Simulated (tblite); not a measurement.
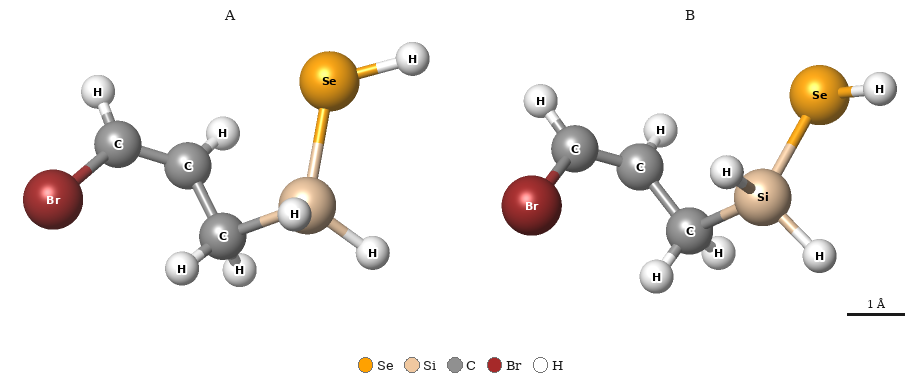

Two geometries of C3H7BrSeSi, drawn at one scale. One is the start of a relaxation, the other its converged end. The picture is a ball-and-stick view, seen at a tilt.

Method: GFN2-xTB geometry optimisation, gas phase (tblite). 

Which one is relaxed?

Answer. Structure B is the relaxed one. An H atom moves most after the best rigid fit: 0.91 Å. Largest moves by element: H 0.91 Å, Se 0.73 Å, Br 0.54 Å, C 0.34 Å, Si 0.17 Å. Some distances before and after: H–Se 1.526 → 1.430 Å, C–Si 1.844 → 1.913 Å, C–C 1.510 → 1.481 Å, C–H 1.118 → 1.090 Å. Among the angles between lasting bonds that change: Si–Se–H 113.3° → 95.9°, C–C–H 115.8° → 124.3°, Br–C–H 120.5° → 112.8°. Among other motions, groups turn about C–Si by about 40°, C–C by about 25°. Over 133 geometry steps the energy falls by 0.495 eV.

Time and hardware: the GFN2-xTB geometry optimisation behind this (13 atoms in its input) took 0.95 s (wall time) on one thread of Arm Neoverse V1, with a peak memory of 0.18 GiB. The host was shared with other jobs, which can slow a run.
